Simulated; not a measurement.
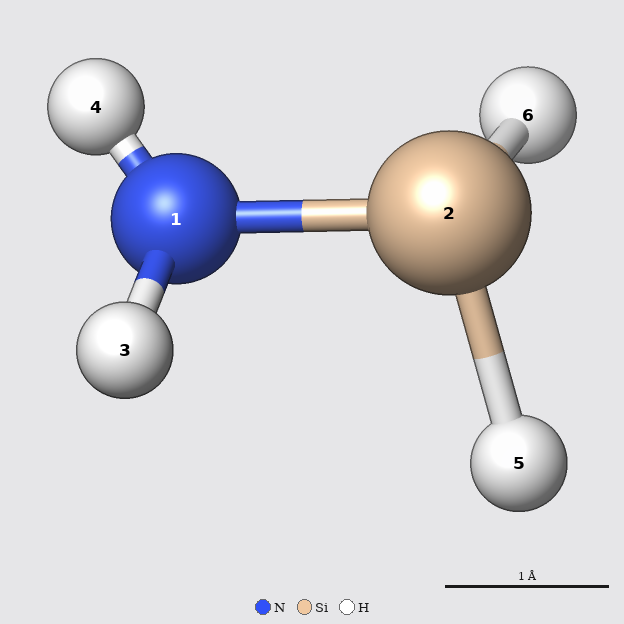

Simulated data, not a measurement (program: the program).

Orthographic view with a scale bar. Charge −1, singlet. Geometry: atoms displaced at random (about 0.1 Å) from a stationary point of GFN2-xTB.

Write Cartesian coordinates in Å in the frame of the picture: x to the right, y up, z towards the viewer, origin at the mean of the atomic positions.

```xyz
6
H4NSi
N   -0.86   0.16   0.00
Si   0.82   0.19   0.31
H   -1.17  -0.65   0.82
H   -1.35   0.85  -0.15
H    1.25  -1.35   0.04
H    1.31   0.80  -1.02
```

Time and hardware: the CCSD(T)/def2-TZVPPD run behind this (6 atoms in its input) took 30 s (wall time) on 4 threads (processor not recorded). The program was a development build.
